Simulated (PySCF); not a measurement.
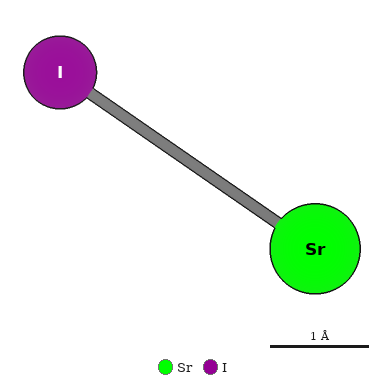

A diatomic species, drawn at its r2SCAN/3-21G bond length. The species has charge +1 and is a spin singlet. Program: PySCF 2.14.0; non-relativistic.

Give the equilibrium distance, the harmonic wavenumber and the dissociation energy to ground-configuration atoms with BLYP/3-21G; CCSD/3-21G; HF/3-21G; MN15/3-21G; MP2/3-21G; SCS-MP2/3-21G; r2SCAN/3-21G; r2SCANh/3-21G.

The species is SrI(+).

```
        level  r_e (Å)  ω_e (cm⁻¹)  D_e (eV)
   BLYP/3-21G    3.239         151      1.74
   CCSD/3-21G    3.250         158      1.42
     HF/3-21G    3.213         167      1.03
   MN15/3-21G    3.186         163      1.83
    MP2/3-21G    3.239         161      1.38
SCS-MP2/3-21G    3.241         161      1.36
 r2SCAN/3-21G    3.201         163      1.90
r2SCANh/3-21G    3.195         164      1.86
```
